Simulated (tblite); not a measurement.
# Saddle-point search of C₅H₇F₃Si

The run: saddle-point search of C₅H₇F₃Si. Method and program: GFN2-xTB saddle search (eigenvector following) and harmonic vibrations, gas phase (tblite 0.8.0).

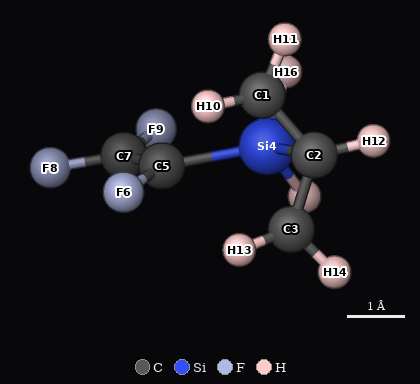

*The structure as given in the input (ball-and-stick view, seen at a tilt; atoms are numbered from 1 in the order of the input).*

## Input file
```
{"job": {"xc": "GFN2-xTB", "basis": "xTB", "kind": "saddle"}, "charge": 0, "multiplicity": 1}
C     -0.954820    -0.030820     1.557686
C     -1.442109    -0.995903     0.662505
C     -1.567982    -0.743586    -0.710586
Si     0.506764    -0.673850     0.033408
C      0.851493     1.081605    -0.562508
F     -0.139879     1.989283    -0.711366
C      2.083275     1.447523    -0.872885
F      2.485607     2.631243    -1.323036
F      3.129849     0.631698    -0.746103
H     -1.229374     1.000821     1.401648
H     -0.865013    -0.315564     2.594553
H     -1.466003    -2.023466     0.993212
H     -1.887140     0.237279    -1.022773
H     -1.897121    -1.546305    -1.350846
H      0.943303    -1.612164    -1.040291
H      1.449152    -1.077796     1.097383
```

The first line tells a small driver script what to run in tblite; the rest is the geometry in Å.

Run on 1 CPU thread, shared host.

Launch command:
```bash
OMP_NUM_THREADS=1 python <driver script> task.json out
```

## Output
```
step      E/eV     max force
  0    -818.31022   0.2348
  1    -818.31987   0.1062
  2    -818.32093   0.0689
  3    -818.32119   0.0103
  4    -818.32120   0.0304
  5    -818.32123   0.0085
  6    -818.32123   0.0000
lowest wavenumbers (cm-1): -367.1 44.4 102.1 105.8 162.0 164.6
```

## Trajectory as extended XYZ (Å, eV, eV/Å), 7 frames, from step=0 to step=6
```
16
Properties=species:S:1:pos:R:3:forces:R:3 step=0 energy=-818.31022
C    -0.9548   -0.0308    1.5577   -0.0350   0.0360   0.0320
C    -1.4421   -0.9959    0.6625    0.0160  -0.0420  -0.0240
C    -1.5680   -0.7436   -0.7106    0.0490   0.0320   0.0010
Si    0.5068   -0.6738    0.0334   -0.0470   0.0340  -0.1040
C     0.8515    1.0816   -0.5625   -0.0480   0.1170  -0.0290
F    -0.1399    1.9893   -0.7114    0.2000  -0.1220   0.0160
C     2.0833    1.4475   -0.8729   -0.0450  -0.0510   0.0740
F     2.4856    2.6312   -1.3230   -0.0190  -0.0530   0.0180
F     3.1298    0.6317   -0.7461   -0.1780   0.0410  -0.0270
H    -1.2294    1.0008    1.4016   -0.0230  -0.0060  -0.0150
H    -0.8650   -0.3156    2.5946    0.0410   0.0330  -0.0220
H    -1.4660   -2.0235    0.9932   -0.0380  -0.0590   0.0180
H    -1.8871    0.2373   -1.0228    0.0070   0.0260  -0.0120
H    -1.8971   -1.5463   -1.3508    0.0220   0.0100   0.0240
H     0.9433   -1.6122   -1.0403   -0.0010  -0.0070  -0.0240
H     1.4492   -1.0778    1.0974    0.0990   0.0090   0.0730
16
Properties=species:S:1:pos:R:3:forces:R:3 step=1 energy=-818.31987
C    -0.9719   -0.0447    1.5580   -0.0070   0.0020   0.0010
C    -1.4392   -1.0097    0.6519    0.0040  -0.0020  -0.0130
C    -1.5496   -0.7320   -0.7191    0.0080   0.0000   0.0080
Si    0.5118   -0.6574    0.0518    0.0030   0.0000  -0.0080
C     0.8354    1.0964   -0.5503    0.0160   0.0420  -0.0170
F    -0.1363    2.0229   -0.6591    0.0670  -0.0370   0.0080
C     2.0667    1.4294   -0.8895    0.0030  -0.0280   0.0190
F     2.5000    2.6013   -1.3404   -0.0080  -0.0320   0.0100
F     3.0809    0.5695   -0.8073   -0.0930   0.0500  -0.0110
H    -1.2609    0.9830    1.4025   -0.0030  -0.0050  -0.0030
H    -0.8704   -0.3287    2.5930    0.0070   0.0080  -0.0060
H    -1.4649   -2.0423    0.9701   -0.0060  -0.0080   0.0030
H    -1.8735    0.2535   -1.0146    0.0030  -0.0020  -0.0030
H    -1.8710   -1.5244   -1.3756    0.0070   0.0060   0.0090
H     0.9582   -1.6183   -0.9954   -0.0020   0.0040   0.0040
H     1.4845   -0.9987    1.1239    0.0010   0.0020   0.0010
16
Properties=species:S:1:pos:R:3:forces:R:3 step=2 energy=-818.32093
C    -0.9819   -0.0482    1.5587   -0.0020  -0.0020  -0.0070
C    -1.4393   -1.0133    0.6476    0.0030   0.0040  -0.0030
C    -1.5384   -0.7303   -0.7232    0.0000  -0.0040   0.0040
Si    0.5147   -0.6505    0.0635   -0.0060  -0.0030  -0.0010
C     0.8339    1.1038   -0.5377    0.0290   0.0300  -0.0150
F    -0.1289    2.0416   -0.6151    0.0480  -0.0290   0.0040
C     2.0609    1.4228   -0.9036   -0.0140  -0.0240   0.0130
F     2.5011    2.5903   -1.3572   -0.0020  -0.0090   0.0030
F     3.0621    0.5464   -0.8529   -0.0580   0.0370  -0.0030
H    -1.2749    0.9782    1.4024    0.0000   0.0000  -0.0010
H    -0.8833   -0.3321    2.5937   -0.0010   0.0000   0.0010
H    -1.4656   -2.0469    0.9628    0.0010   0.0010   0.0010
H    -1.8629    0.2554   -1.0175   -0.0010   0.0000  -0.0010
H    -1.8526   -1.5208   -1.3851    0.0020   0.0010   0.0020
H     0.9717   -1.6112   -0.9782   -0.0010   0.0000   0.0000
H     1.4836   -0.9852    1.1417    0.0030   0.0010   0.0040
16
Properties=species:S:1:pos:R:3:forces:R:3 step=3 energy=-818.32119
C    -0.9870   -0.0502    1.5596    0.0000  -0.0020  -0.0020
C    -1.4396   -1.0141    0.6454    0.0000   0.0010   0.0000
C    -1.5340   -0.7288   -0.7256    0.0000  -0.0010   0.0020
Si    0.5156   -0.6489    0.0685    0.0020  -0.0010   0.0010
C     0.8355    1.1054   -0.5326    0.0030   0.0060  -0.0020
F    -0.1229    2.0472   -0.5967    0.0090  -0.0050   0.0010
C     2.0591    1.4206   -0.9102   -0.0060  -0.0040   0.0030
F     2.4995    2.5873   -1.3654    0.0000   0.0030   0.0000
F     3.0555    0.5403   -0.8728   -0.0070   0.0020  -0.0010
H    -1.2794    0.9763    1.4037    0.0000   0.0010  -0.0010
H    -0.8909   -0.3357    2.5944    0.0000   0.0000   0.0000
H    -1.4659   -2.0482    0.9588    0.0000   0.0010   0.0000
H    -1.8596    0.2569   -1.0189    0.0000  -0.0010  -0.0010
H    -1.8458   -1.5185   -1.3895    0.0000  -0.0010   0.0010
H     0.9754   -1.6125   -0.9687    0.0000   0.0010   0.0010
H     1.4844   -0.9770    1.1501   -0.0020  -0.0010  -0.0020
16
Properties=species:S:1:pos:R:3:forces:R:3 step=4 energy=-818.32120
C    -0.9901   -0.0492    1.5585    0.0000   0.0030   0.0020
C    -1.4397   -1.0144    0.6444    0.0000  -0.0010   0.0020
C    -1.5311   -0.7309   -0.7270    0.0000   0.0010  -0.0030
Si    0.5165   -0.6473    0.0718   -0.0050   0.0000  -0.0020
C     0.8366    1.1079   -0.5266    0.0000   0.0080  -0.0030
F    -0.1183    2.0545   -0.5754    0.0180  -0.0130  -0.0010
C     2.0578    1.4193   -0.9149    0.0050  -0.0110   0.0020
F     2.4995    2.5866   -1.3673    0.0010  -0.0050   0.0010
F     3.0500    0.5328   -0.8936   -0.0220   0.0210   0.0010
H    -1.2834    0.9769    1.4007    0.0000  -0.0010   0.0010
H    -0.8969   -0.3333    2.5940    0.0000   0.0000   0.0000
H    -1.4657   -2.0482    0.9589    0.0000  -0.0020   0.0000
H    -1.8568    0.2540   -1.0226   -0.0010   0.0020   0.0000
H    -1.8397   -1.5219   -1.3907    0.0000  -0.0010  -0.0010
H     0.9802   -1.6084   -0.9658    0.0000  -0.0010  -0.0020
H     1.4811   -0.9785    1.1556    0.0040   0.0000   0.0040
16
Properties=species:S:1:pos:R:3:forces:R:3 step=5 energy=-818.32123
C    -0.9899   -0.0501    1.5593    0.0000  -0.0010  -0.0010
C    -1.4398   -1.0144    0.6444    0.0000   0.0000   0.0000
C    -1.5314   -0.7295   -0.7269    0.0000   0.0000   0.0010
Si    0.5164   -0.6478    0.0716    0.0010   0.0000   0.0000
C     0.8366    1.1069   -0.5280    0.0020  -0.0020   0.0000
F    -0.1187    2.0521   -0.5811   -0.0040   0.0030   0.0000
C     2.0580    1.4194   -0.9145   -0.0040   0.0030   0.0010
F     2.4988    2.5864   -1.3688    0.0000   0.0020   0.0000
F     3.0512    0.5356   -0.8885    0.0060  -0.0060   0.0000
H    -1.2825    0.9762    1.4024    0.0000   0.0000   0.0000
H    -0.8961   -0.3353    2.5944    0.0000   0.0000   0.0000
H    -1.4661   -2.0485    0.9579    0.0000   0.0000   0.0000
H    -1.8572    0.2559   -1.0212    0.0000   0.0000   0.0000
H    -1.8410   -1.5197   -1.3913    0.0000   0.0000   0.0000
H     0.9789   -1.6105   -0.9650    0.0000   0.0000   0.0000
H     1.4827   -0.9766    1.1552   -0.0010   0.0000  -0.0010
16
Properties=species:S:1:pos:R:3:forces:R:3 step=6 energy=-818.32123
C    -0.9888   -0.0493    1.5587    0.0000   0.0000   0.0000
C    -1.4397   -1.0143    0.6448    0.0000   0.0000   0.0000
C    -1.5325   -0.7304   -0.7265    0.0000   0.0000   0.0000
Si    0.5161   -0.6481    0.0704    0.0000   0.0000   0.0000
C     0.8364    1.1067   -0.5288    0.0000   0.0000   0.0000
F    -0.1193    2.0516   -0.5831    0.0000   0.0000   0.0000
C     2.0583    1.4199   -0.9129    0.0000   0.0000   0.0000
F     2.4995    2.5873   -1.3657    0.0000   0.0000   0.0000
F     3.0519    0.5362   -0.8858    0.0000   0.0000   0.0000
H    -1.2817    0.9769    1.4013    0.0000   0.0000   0.0000
H    -0.8945   -0.3337    2.5940    0.0000   0.0000   0.0000
H    -1.4658   -2.0481    0.9591    0.0000   0.0000   0.0000
H    -1.8582    0.2548   -1.0214    0.0000   0.0000   0.0000
H    -1.8423   -1.5211   -1.3901    0.0000   0.0000   0.0000
H     0.9781   -1.6102   -0.9672    0.0000   0.0000   0.0000
H     1.4825   -0.9782    1.1532    0.0000   0.0000   0.0000
```

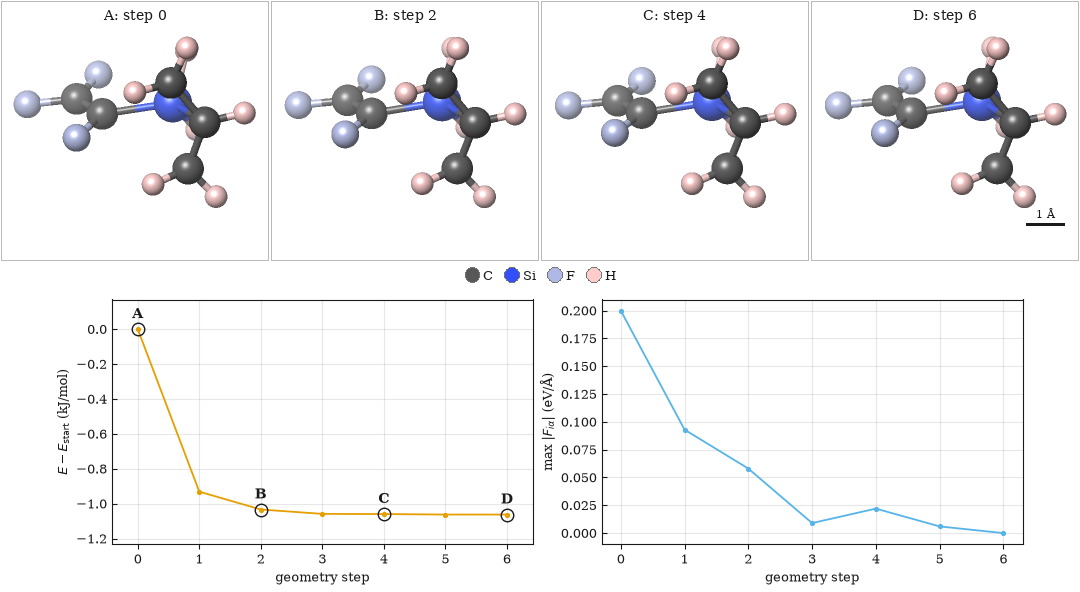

*Frames of the saddle-point search (ball-and-stick view, seen at a tilt) above the curves, on which the letters mark them (steps are counted from 0).*

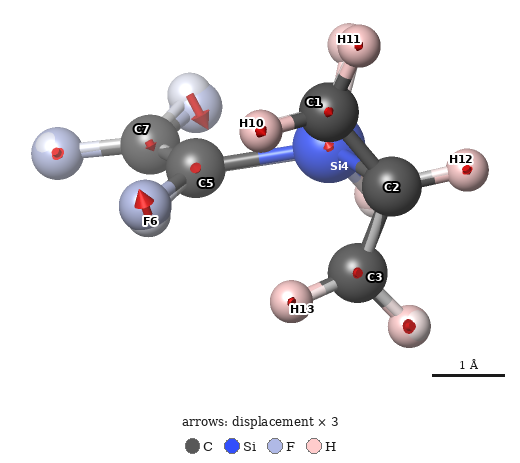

*Start (faint) and end (solid) with the displacements as red arrows, magnified 3 times (ball-and-stick view, seen at a tilt). The two geometries are laid on each other by the best rigid fit.*

After 6 geometry steps the energy has fallen by 1.06 kJ/mol. The largest force component goes from 0.2 to under 0.0001 eV/Å. The largest move after the best rigid fit is that of F9, 0.19 Å. By element the largest moves are F 0.19 Å, H 0.12 Å, C 0.05 Å, Si 0.05 Å. Distances before and after: Si4–H16 1.478 → 1.488 Å, C5–F6 1.352 → 1.345 Å. Among the angles that change: C5–Si4–H16 111.4° → 109.1°, C2–Si4–H16 109.8° → 111.8°. (Atoms are counted from 1 in the order of the input.)

## Results in brief

```tsv
quantity	value
outcome	converged
total energy	−818.3212 eV
point group	Cs
wall time	6 s
peak memory	0.2 GiB
```

Hardware: one thread of Arm Neoverse V1. The machine was shared with other jobs.
